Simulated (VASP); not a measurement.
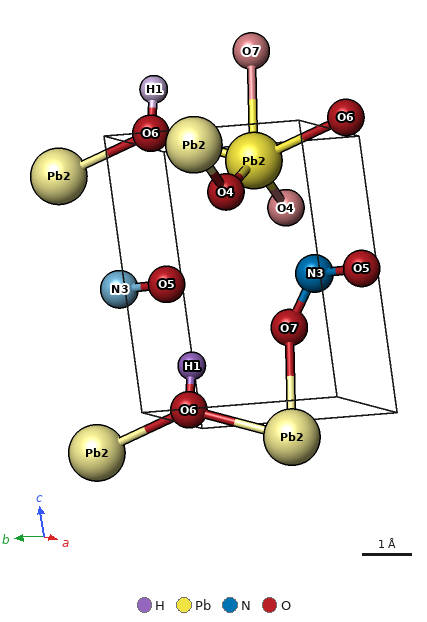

*The structure as given in the input (ball-and-stick view of the cell of the calculation, seen at an oblique angle; neighbours outside the cell are drawn fainter; atoms are numbered from 1 in the order of the input).*

## Geometry relaxation of PbHNO₄ (part 1 of 5)

- system: PbHNO₄ (7 atoms in the cell)
- method: Kohn-Sham DFT of a periodic cell, PBEsol, VASP PAW PBE potentials, recommended, no spin polarisation (VASP 6.6.1)

The structure was built on a prototype by a generator; it need not be a known phase. The run did not end well. It belongs to a series of runs on one base structure; here: xc = PBEsol.

### INCAR
```
PREC     = Accurate       # precision mode
ENCUT    = 600            # plane-wave cutoff, eV
EDIFF    = 1E-6           # SCF threshold, eV
ISMEAR   = -1             # smearing method
SIGMA    = 0.05           # smearing width, eV
LREAL    = F              # projectors in reciprocal space
LASPH    = T              # aspherical terms in the spheres
NELM     = 100            # most SCF steps
ALGO     = Fast           # electronic algorithm
ISIF     = 3              # what is computed and relaxed
LWAVE    = F              # write WAVECAR
LCHARG   = F              # write CHGCAR
GGA      = PS             # functional
IBRION   = 2              # ionic algorithm
NSW      = 60             # ionic steps
EDIFFG   = -0.02          # ionic threshold
KPAR     = 4
```

### KPOINTS
```
Automatic mesh
0
Gamma
  7 6 5
```

### POSCAR
```
HPbNO4
1.0
    3.8570700000      0.0017800000     -0.0365800000
    0.1735300000      4.3343600000     -0.0164700000
    0.7580300000      0.8387300000      5.8766200000
H Pb N O
1 1 1 4
Direct
    0.6151100000      0.8955900000      0.1984400000
    0.6459700000      0.4465100000      0.9168500000
    0.7147400000      0.2381000000      0.5005800000
    0.1695800000      0.4700700000      0.7776800000
    0.6291900000      0.9704500000      0.4984500000
    0.5642400000      0.9258300000      0.0384900000
    0.7802200000      0.4225000000      0.3195100000
```

Run on 4 threads of AMD EPYC (Zen 3), 1656 GiB of memory available, shared host.

Command:
```bash
cat potpaw_PBE.64/H/POTCAR potpaw_PBE.64/Pb_d/POTCAR potpaw_PBE.64/N/POTCAR potpaw_PBE.64/O/POTCAR > POTCAR
mpirun -np 4 vasp_std > vasp.out
```

### OSZICAR
```
N       E                     dE             d eps       ncg     rms          rms(c)
DAV:   1     0.528831375853E+03    0.52883E+03   -0.24582E+04  5512   0.197E+03
DAV:   2     0.166883589670E+02   -0.51214E+03   -0.49894E+03  6550   0.495E+02
DAV:   3    -0.421726026516E+02   -0.58861E+02   -0.57574E+02  7214   0.181E+02
DAV:   4    -0.444392421582E+02   -0.22666E+01   -0.22488E+01  6788   0.385E+01
DAV:   5    -0.445265853756E+02   -0.87343E-01   -0.87278E-01  7542   0.711E+00    0.130E+01
RMM:   6    -0.407362537732E+02    0.37903E+01   -0.15901E+01  6556   0.235E+01    0.638E+00
RMM:   7    -0.406129930539E+02    0.12326E+00   -0.25734E+00  7433   0.129E+01    0.369E+00
RMM:   8    -0.405325634077E+02    0.80430E-01   -0.55354E-01  6776   0.481E+00    0.244E+00
RMM:   9    -0.404995733670E+02    0.32990E-01   -0.18652E-01  6607   0.382E+00    0.614E-01
RMM:  10    -0.404991148517E+02    0.45852E-03   -0.52243E-02  7352   0.185E+00    0.172E-01
RMM:  11    -0.404999932044E+02   -0.87835E-03   -0.12938E-02  7844   0.796E-01    0.115E-01
RMM:  12    -0.405001740189E+02   -0.18081E-03   -0.20724E-03  6490   0.299E-01    0.455E-02
RMM:  13    -0.405002907712E+02   -0.11675E-03   -0.69329E-04  8057   0.165E-01    0.226E-02
RMM:  14    -0.405002948513E+02   -0.40802E-05   -0.17291E-04  6681   0.809E-02    0.116E-02
RMM:  15    -0.405003042470E+02   -0.93957E-05   -0.44114E-05  6431   0.430E-02    0.451E-03
RMM:  16    -0.405003058901E+02   -0.16431E-05   -0.16444E-05  5732   0.243E-02    0.246E-03
RMM:  17    -0.405003061494E+02   -0.25935E-06   -0.38882E-06  3929   0.126E-02
   1 F= -.40500306E+02 E0= -.40499823E+02  d E =-.405003E+02
       N       E                     dE             d eps       ncg     rms          rms(c)
DAV:   1    -0.409042942086E+02   -0.40399E+00   -0.14818E+01  6978   0.464E+01    0.400E+00
RMM:   2    -0.405686019119E+02    0.33569E+00   -0.96339E-01  5513   0.959E+00    0.136E+00
RMM:   3    -0.405402338398E+02    0.28368E-01   -0.37078E-01  6818   0.541E+00    0.349E-01
RMM:   4    -0.405401229935E+02    0.11085E-03   -0.51626E-02  6794   0.210E+00    0.212E-01
RMM:   5    -0.405402140346E+02   -0.91041E-04   -0.12348E-02  6990   0.917E-01    0.102E-01
RMM:   6    -0.405402898829E+02   -0.75848E-04   -0.24686E-03  7533   0.450E-01    0.566E-02
RMM:   7    -0.405403387756E+02   -0.48893E-04   -0.81679E-04  7577   0.214E-01    0.328E-02
RMM:   8    -0.405403532515E+02   -0.14476E-04   -0.12514E-04  7116   0.922E-02    0.968E-03
RMM:   9    -0.405403573070E+02   -0.40555E-05   -0.47476E-05  7335   0.482E-02    0.932E-03
RMM:  10    -0.405403553257E+02    0.19813E-05   -0.92688E-06  5099   0.242E-02    0.339E-03
RMM:  11    -0.405403554176E+02   -0.91893E-07   -0.55479E-06  4310   0.177E-02
   2 F= -.40540355E+02 E0= -.40540129E+02  d E =-.400493E-01
       N       E                     dE             d eps       ncg     rms          rms(c)
DAV:   1    -0.405483945791E+02   -0.80393E-02   -0.30219E-01  7048   0.680E+00    0.565E-01
RMM:   2    -0.405416737128E+02    0.67209E-02   -0.18965E-02  5512   0.136E+00    0.192E-01
RMM:   3    -0.405410600714E+02    0.61364E-03   -0.71585E-03  6621   0.762E-01    0.477E-02
RMM:   4    -0.405410642267E+02   -0.41553E-05   -0.10355E-03  6917   0.302E-01    0.290E-02
RMM:   5    -0.405410670466E+02   -0.28199E-05   -0.24681E-04  6761   0.132E-01    0.133E-02
RMM:   6    -0.405410704743E+02   -0.34276E-05   -0.54832E-05  7033   0.676E-02    0.734E-03
RMM:   7    -0.405410720092E+02   -0.15349E-05   -0.17478E-05  6088   0.337E-02    0.435E-03
RMM:   8    -0.405410729920E+02   -0.98278E-06   -0.29541E-06  3405   0.182E-02
   3 F= -.40541073E+02 E0= -.40540872E+02  d E =-.407668E-01
       N       E                     dE             d eps       ncg     rms          rms(c)
DAV:   1    -0.406664392531E+02   -0.12537E+00   -0.45525E+00  6454   0.269E+01    0.216E+00
RMM:   2    -0.405688919395E+02    0.97547E-01   -0.28379E-01  5512   0.544E+00    0.781E-01
RMM:   3    -0.405590704731E+02    0.98215E-02   -0.11410E-01  6546   0.304E+00    0.255E-01
RMM:   4    -0.405592170412E+02   -0.14657E-03   -0.20714E-02  6954   0.126E+00    0.151E-01
RMM:   5    -0.405590068242E+02    0.21022E-03   -0.47201E-03  6806   0.559E-01    0.685E-02
RMM:   6    -0.405589999899E+02    0.68343E-05   -0.83952E-04  7357   0.271E-01    0.403E-02
RMM:   7    -0.405590050991E+02   -0.51092E-05   -0.26835E-04  7173   0.123E-01    0.212E-02
RMM:   8    -0.405590099948E+02   -0.48957E-05   -0.47812E-05  6961   0.554E-02    0.706E-03
RMM:   9    -0.405590124757E+02   -0.24810E-05   -0.13578E-05  6081   0.275E-02    0.405E-03
RMM:  10    -0.405590125380E+02   -0.62244E-07   -0.65776E-06  4636   0.199E-02
   4 F= -.40559013E+02 E0= -.40558897E+02  d E =-.179395E-01
       N       E                     dE             d eps       ncg     rms          rms(c)
DAV:   1    -0.405659925297E+02   -0.69801E-02   -0.26621E-01  6556   0.657E+00    0.519E-01
RMM:   2    -0.405603537397E+02    0.56388E-02   -0.16320E-02  5512   0.131E+00    0.188E-01
RMM:   3    -0.405597648092E+02    0.58893E-03   -0.65040E-03  6481   0.733E-01    0.601E-02
RMM:   4    -0.405597776207E+02   -0.12812E-04   -0.12053E-03  7023   0.306E-01    0.357E-02
RMM:   5    -0.405597679466E+02    0.96741E-05   -0.27360E-04  6742   0.135E-01    0.160E-02
RMM:   6    -0.405597685274E+02   -0.58078E-06   -0.47661E-05  7109   0.649E-02    0.932E-03
RMM:   7    -0.405597693346E+02   -0.80725E-06   -0.15551E-05  6121   0.313E-02    0.465E-03
RMM:   8    -0.405597701273E+02   -0.79262E-06   -0.26375E-06  3415   0.157E-02
   5 F= -.40559770E+02 E0= -.40559670E+02  d E =-.186971E-01
       N       E                     dE             d eps       ncg     rms          rms(c)
DAV:   1    -0.405638905400E+02   -0.41212E-02   -0.43243E-01  5518   0.565E+00    0.342E-01
RMM:   2    -0.405629838199E+02    0.90672E-03   -0.16550E-02  6135   0.114E+00    0.186E-01
RMM:   3    -0.405626146382E+02    0.36918E-03   -0.33548E-03  6905   0.560E-01    0.991E-02
RMM:   4    -0.405624421234E+02    0.17251E-03   -0.11665E-03  7101   0.271E-01    0.387E-02
RMM:   5    -0.405624334056E+02    0.87178E-05   -0.18729E-04  7414   0.115E-01    0.188E-02
RMM:   6    -0.405624344029E+02   -0.99732E-06   -0.46356E-05  6584   0.502E-02    0.855E-03
RMM:   7    -0.405624348101E+02   -0.40719E-06   -0.74323E-06  4972   0.224E-02
   6 F= -.40562435E+02 E0= -.40562345E+02  d E =-.266468E-02
       N       E                     dE             d eps       ncg     rms          rms(c)
DAV:   1    -0.405624349857E+02   -0.58284E-06   -0.34380E-06  5122   0.148E-02    0.107E-03
RMM:   2    -0.405624349784E+02    0.73446E-08   -0.27497E-07  3102   0.549E-03
   7 F= -.40562435E+02 E0= -.40562346E+02  d E =-.266485E-02
       N       E                     dE             d eps       ncg     rms          rms(c)
DAV:   1    -0.405667149280E+02   -0.42799E-02   -0.24153E-01  5516   0.394E+00    0.297E-01
RMM:   2    -0.405656726559E+02    0.10423E-02   -0.88822E-03  6386   0.722E-01    0.187E-01
RMM:   3    -0.405651248773E+02    0.54778E-03   -0.13671E-03  6537   0.366E-01    0.896E-02
RMM:   4    -0.405649193988E+02    0.20548E-03   -0.77157E-04  6142   0.251E-01    0.218E-02
RMM:   5    -0.405649305350E+02   -0.11136E-04   -0.22843E-04  7774   0.130E-01    0.125E-02
RMM:   6    -0.405649305021E+02    0.32866E-07   -0.28833E-05  6142   0.448E-02    0.674E-03
RMM:   7    -0.405649310837E+02   -0.58158E-06   -0.10919E-05  5649   0.257E-02    0.267E-03
RMM:   8    -0.405649310141E+02    0.69671E-07   -0.18499E-06  3296   0.139E-02
   8 F= -.40564931E+02 E0= -.40564844E+02  d E =-.249604E-02
       N       E                     dE             d eps       ncg     rms          rms(c)
DAV:   1    -0.405770784912E+02   -0.12147E-01   -0.13178E+00  5512   0.921E+00    0.697E-01
RMM:   2    -0.405714558390E+02    0.56227E-02   -0.49186E-02  6377   0.169E+00    0.441E-01
RMM:   3    -0.405684065873E+02    0.30493E-02   -0.75001E-03  6508   0.863E-01    0.210E-01
RMM:   4    -0.405672830660E+02    0.11235E-02   -0.43407E-03  6186   0.593E-01    0.520E-02
RMM:   5    -0.405673413396E+02   -0.58274E-04   -0.12690E-03  7780   0.307E-01    0.291E-02
RMM:   6    -0.405673411646E+02    0.17500E-06   -0.15932E-04  6587   0.104E-01    0.159E-02
RMM:   7    -0.405673434659E+02   -0.23013E-05   -0.56239E-05  6859   0.565E-02    0.635E-03
RMM:   8    -0.405673434492E+02    0.16735E-07   -0.12474E-05  6009   0.295E-02    0.319E-03
RMM:   9    -0.405673437038E+02   -0.25461E-06   -0.33100E-06  3711   0.148E-02
   9 F= -.40567344E+02 E0= -.40567263E+02  d E =-.490873E-02
       N       E                     dE             d eps       ncg     rms          rms(c)
DAV:   1    -0.405695178104E+02   -0.21744E-02   -0.17982E-01  5848   0.319E+00    0.183E-01
RMM:   2    -0.405693537651E+02    0.16405E-03   -0.54665E-03  6624   0.603E-01    0.114E-01
RMM:   3    -0.405692208894E+02    0.13288E-03   -0.96656E-04  6937   0.293E-01    0.607E-02
RMM:   4    -0.405691390154E+02    0.81874E-04   -0.27554E-04  6666   0.138E-01    0.185E-02
RMM:   5    -0.405691416331E+02   -0.26177E-05   -0.99223E-05  7407   0.761E-02    0.930E-03
RMM:   6    -0.405691418634E+02   -0.23029E-06   -0.12932E-05  5456   0.304E-02    0.543E-03
RMM:   7    -0.405691422125E+02   -0.34905E-06   -0.44228E-06  4211   0.164E-02
  10 F= -.40569142E+02 E0= -.40569066E+02  d E =-.179851E-02
       N       E                     dE             d eps       ncg     rms          rms(c)
DAV:   1    -0.405707091869E+02   -0.15673E-02   -0.32118E-01  5792   0.426E+00    0.246E-01
RMM:   2    -0.405704204747E+02    0.28871E-03   -0.98331E-03  6652   0.807E-01    0.153E-01
RMM:   3    -0.405701802388E+02    0.24024E-03   -0.17317E-03  6920   0.391E-01    0.814E-02
RMM:   4    -0.405700324983E+02    0.14774E-03   -0.49360E-04  6694   0.185E-01    0.249E-02
RMM:   5    -0.405700370939E+02   -0.45956E-05   -0.17912E-04  7425   0.102E-01    0.125E-02
RMM:   6    -0.405700373931E+02   -0.29923E-06   -0.22759E-05  6024   0.400E-02    0.735E-03
RMM:   7    -0.405700380423E+02   -0.64917E-06   -0.81382E-06  5036   0.212E-02
  11 F= -.40570038E+02 E0= -.40569968E+02  d E =-.269434E-02
       N       E                     dE             d eps       ncg     rms          rms(c)
DAV:   1    -0.405717223168E+02   -0.16849E-02   -0.16122E-01  7362   0.291E+00    0.160E-01
RMM:   2    -0.405714080706E+02    0.31425E-03   -0.28464E-03  5982   0.466E-01    0.784E-02
RMM:   3    -0.405713654962E+02    0.42574E-04   -0.86138E-04  7281   0.256E-01    0.382E-02
RMM:   4    -0.405713478830E+02    0.17613E-04   -0.19528E-04  7201   0.114E-01    0.177E-02
RMM:   5    -0.405713464913E+02    0.13917E-05   -0.43004E-05  7155   0.501E-02    0.859E-03
RMM:   6    -0.405713466070E+02   -0.11578E-06   -0.85782E-06  4965   0.236E-02
  12 F= -.40571347E+02 E0= -.40571276E+02  d E =-.130856E-02
       N       E                     dE             d eps       ncg     rms          rms(c)
DAV:   1    -0.405758858266E+02   -0.45393E-02   -0.10500E+00  7222   0.738E+00    0.409E-01
RMM:   2    -0.405738645369E+02    0.20213E-02   -0.18893E-02  5997   0.120E+00    0.201E-01
RMM:   3    -0.405735925871E+02    0.27195E-03   -0.56844E-03  7288   0.657E-01    0.979E-02
RMM:   4    -0.405734759609E+02    0.11663E-03   -0.12711E-03  7220   0.287E-01    0.454E-02
RMM:   5    -0.405734646248E+02    0.11336E-04   -0.27678E-04  7574   0.125E-01    0.219E-02
RMM:   6    -0.405734636285E+02    0.99631E-06   -0.49453E-05  6927   0.523E-02    0.943E-03
RMM:   7    -0.405734646629E+02   -0.10345E-05   -0.12384E-05  5700   0.256E-02    0.444E-03
RMM:   8    -0.405734650825E+02   -0.41955E-06   -0.27130E-06  3506   0.147E-02
  13 F= -.40573465E+02 E0= -.40573395E+02  d E =-.342704E-02
       N       E                     dE             d eps       ncg     rms          rms(c)
DAV:   1    -0.405746554374E+02   -0.11908E-02   -0.41026E+00  6020   0.146E+01    0.809E-01
RMM:   2    -0.405730779763E+02    0.15775E-02   -0.13223E-01  6007   0.287E+00    0.411E-01
RMM:   3    -0.405728723298E+02    0.20565E-03   -0.33824E-02  7851   0.155E+00    0.203E-01
RMM:   4    -0.405722914120E+02    0.58092E-03   -0.48716E-03  7242   0.588E-01    0.924E-02
RMM:   5    -0.405722661917E+02    0.25220E-04   -0.12420E-03  7445   0.264E-01    0.467E-02
RMM:   6    -0.405722733422E+02   -0.71505E-05   -0.30693E-04  7190   0.123E-01    0.222E-02
RMM:   7    -0.405722780570E+02   -0.47148E-05   -0.49577E-05  7358   0.514E-02    0.100E-02
RMM:   8    -0.405722799480E+02   -0.18910E-05   -0.13036E-05  5680   0.271E-02    0.326E-03
RMM:   9    -0.405722801255E+02   -0.17746E-06   -0.23632E-06  3450   0.134E-02
  14 F= -.40572280E+02 E0= -.40572209E+02  d E =-.224208E-02
       N       E                     dE             d eps       ncg     rms          rms(c)
DAV:   1    -0.405784408905E+02   -0.61609E-02   -0.19338E+00  7352   0.103E+01    0.548E-01
RMM:   2    -0.405746637787E+02    0.37771E-02   -0.32721E-02  5920   0.161E+00    0.271E-01
RMM:   3    -0.405741200565E+02    0.54372E-03   -0.10041E-02  7302   0.881E-01    0.132E-01
RMM:   4    -0.405739015547E+02    0.21850E-03   -0.23311E-03  7289   0.398E-01    0.598E-02
RMM:   5    -0.405738800049E+02    0.21550E-04   -0.50602E-04  7589   0.169E-01    0.297E-02
RMM:   6    -0.405738745800E+02    0.54249E-05   -0.89654E-05  6977   0.691E-02    0.125E-02
RMM:   7    -0.405738751771E+02   -0.59712E-06   -0.21836E-05  6828   0.338E-02    0.591E-03
RMM:   8    -0.405738754459E+02   -0.26876E-06   -0.48218E-06  4208   0.171E-02
  15 F= -.40573875E+02 E0= -.40573805E+02  d E =-.383740E-02
       N       E                     dE             d eps       ncg     rms          rms(c)
DAV:   1    -0.405746137922E+02   -0.73862E-03   -0.38523E-01  6040   0.456E+00    0.213E-01
RMM:   2    -0.405749742743E+02   -0.36048E-03   -0.12611E-02  6039   0.923E-01    0.109E-01
RMM:   3    -0.405750023479E+02   -0.28074E-04   -0.31173E-03  7633   0.506E-01    0.517E-02
RMM:   4    -0.405749989920E+02    0.33559E-05   -0.55511E-04  7218   0.180E-01    0.309E-02
RMM:   5    -0.405749994037E+02   -0.41171E-06   -0.11392E-04  7243   0.873E-02    0.160E-02
RMM:   6    -0.405750009460E+02   -0.15423E-05   -0.27785E-05  6535   0.369E-02    0.617E-03
RMM:   7    -0.405750011390E+02   -0.19307E-06   -0.72193E-06  4850   0.210E-02
  16 F= -.40575001E+02 E0= -.40574933E+02  d E =-.112569E-02
       N       E                     dE             d eps       ncg     rms          rms(c)
DAV:   1    -0.405750745132E+02   -0.73567E-04   -0.82165E-02  6496   0.211E+00    0.967E-02
RMM:   2    -0.405751449311E+02   -0.70418E-04   -0.26055E-03  6044   0.413E-01    0.492E-02
RMM:   3    -0.405751502156E+02   -0.52845E-05   -0.63077E-04  7630   0.218E-01    0.238E-02
RMM:   4    -0.405751488092E+02    0.14064E-05   -0.10605E-04  7192   0.801E-02    0.141E-02
RMM:   5    -0.405751494578E+02   -0.64857E-06   -0.25221E-05  6326   0.386E-02    0.719E-03
RMM:   6    -0.405751498003E+02   -0.34253E-06   -0.45224E-06  4087   0.172E-02
  17 F= -.40575150E+02 E0= -.40575083E+02  d E =-.127435E-02
       N       E                     dE             d eps       ncg     rms          rms(c)
DAV:   1    -0.405761980137E+02   -0.10486E-02   -0.18293E-01  7276   0.323E+00    0.153E-01
RMM:   2    -0.405760037613E+02    0.19425E-03   -0.34060E-03  5774   0.523E-01    0.748E-02
RMM:   3    -0.405759800089E+02    0.23752E-04   -0.91956E-04  7273   0.274E-01    0.353E-02
RMM:   4    -0.405759716839E+02    0.83250E-05   -0.22478E-04  7467   0.122E-01    0.162E-02
RMM:   5    -0.405759716024E+02    0.81504E-07   -0.43384E-05  7039   0.510E-02    0.883E-03
RMM:   6    -0.405759720813E+02   -0.47881E-06   -0.10892E-05  5355   0.265E-02    0.353E-03
RMM:   7    -0.405759723038E+02   -0.22259E-06   -0.22576E-06  3411   0.146E-02
  18 F= -.40575972E+02 E0= -.40575907E+02  d E =-.822504E-03
       N       E                     dE             d eps       ncg     rms          rms(c)
DAV:   1    -0.405767210029E+02   -0.74892E-03   -0.25004E-01  7294   0.378E+00    0.179E-01
RMM:   2    -0.405764533567E+02    0.26765E-03   -0.46490E-03  5774   0.611E-01    0.873E-02
RMM:   3    -0.405764215417E+02    0.31815E-04   -0.12592E-03  7268   0.320E-01    0.411E-02
RMM:   4    -0.405764102498E+02    0.11292E-04   -0.30597E-04  7468   0.142E-01    0.188E-02
RMM:   5    -0.405764100994E+02    0.15035E-06   -0.58940E-05  7113   0.592E-02    0.103E-02
```

Cost: the PBEsol cell relaxation behind this (7 atoms in its input) lasted 51 min of wall time on 4 MPI ranks of AMD EPYC 7R13 (Zen 3). The machine was shared with other jobs.
